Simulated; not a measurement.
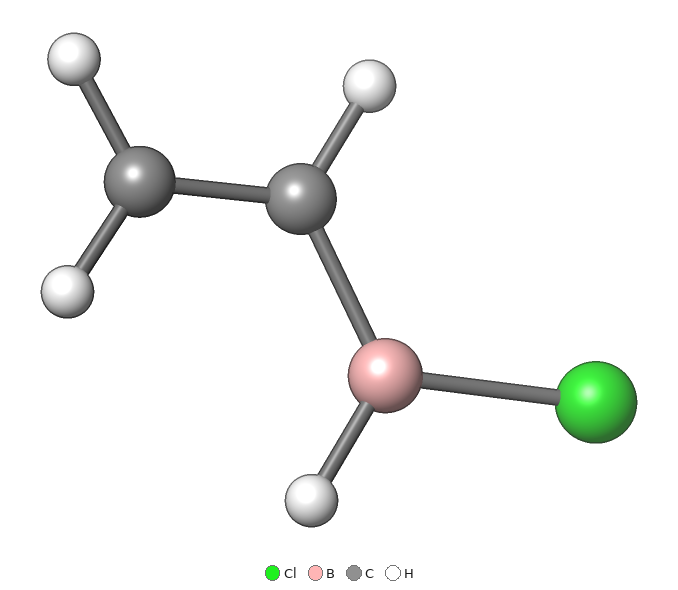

Ball-and-stick drawing of a structure.

The geometry was computed by an optimisation with PBE0-D4/def2-TZVP. No frequency run is at hand to confirm it as a minimum.

Which formula does it have?

C₂H₄BCl, 8 atoms: 2 carbon, 4 hydrogen, 1 boron and 1 chlorine.

How many sets of symmetry-equivalent atoms are there?

8: 1 Cl, 1 B, 1 C, 1 C, 1 H, 1 H, 1 H, 1 H.

The parts below concern this one geometry. Atoms keep their numbers from picture to picture.

## Shape

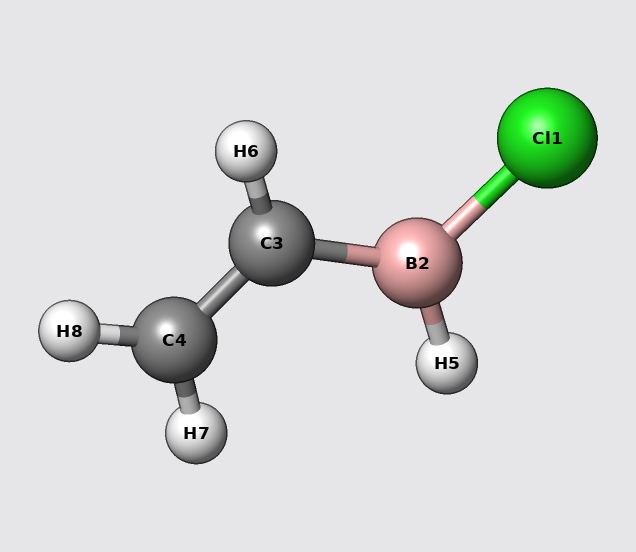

Atoms carry their numbers in the input. No frequency run is at hand to confirm it as a minimum.

Give these bond angles: Cl1–B2–C3, Cl1–B2–H5, C3–B2–H5, B2–C3–C4, B2–C3–H6, C4–C3–H6, C3–C4–H7, C3–C4–H8, H7–C4–H8.

| angle | degrees |
| --- | --- |
| Cl1–B2–C3 | 121.0 |
| Cl1–B2–H5 | 117.1 |
| C3–B2–H5 | 121.9 |
| B2–C3–C4 | 119.9 |
| B2–C3–H6 | 121.2 |
| C4–C3–H6 | 118.9 |
| C3–C4–H7 | 120.8 |
| C3–C4–H8 | 122.7 |
| H7–C4–H8 | 116.4 |

## Electronic properties

No frequency run is at hand to confirm it as a minimum. Properties computed with RKS PBE0-D4/def2-TZVPP.

Predict the main results.

- HOMO energy (Kohn–Sham orbital): −8.46 eV
- LUMO energy (Kohn–Sham orbital): −2.07 eV
- HOMO–LUMO gap: 6.39 eV
- dispersion correction: −11.4 kJ/mol

## Dipole moment

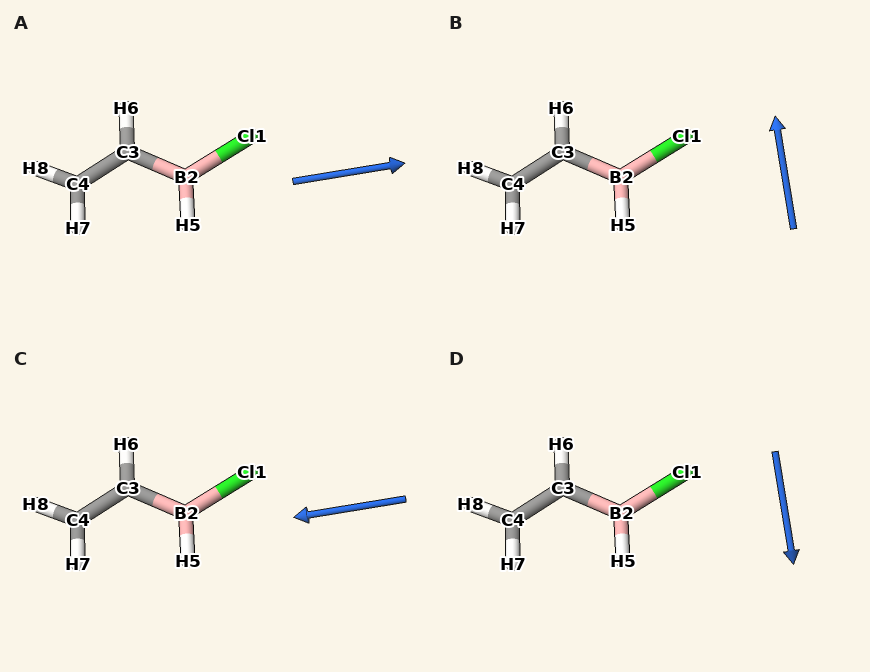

The same molecule four times, each with an arrow. No frequency run is at hand to confirm it as a minimum. Properties computed with RKS PBE0-D4/def2-TZVP.

Which arrow points along the dipole moment, from the negative to the positive end?

C. The dipole moment is 1.96 D; it points from the side of Cl1 to the side of H8 (the outermost atoms at the two ends).

## Charges

The questions are on Mulliken charges. No frequency run is at hand to confirm it as a minimum. Level of theory: RKS PBE0-D4/def2-TZVP.

Give the Mulliken charges atom by atom.

```tsv
atom	value (e)
Cl1	−0.14
B2	0.11
C3	−0.20
C4	−0.18
H5	0.02
H6	0.12
H7	0.14
H8	0.14
```

Mulliken values depend strongly on the basis set and can even reverse the polarity of a bond.

Wall times with 8 atoms in the input: PBE0-D4/def2-TZVPP, 2.1 s; PBE0-D4/def2-TZVP, 15 s. They ran on 2 threads of virtual AMD Turin. Launch command: `dft run in.yaml --threads 2 --pin off --events-out ev --progress --plain --max-ram 4352MiB`. The times give a sense of scale, and aren't a controlled comparison. The hosts were shared with other jobs. The program was a development build.
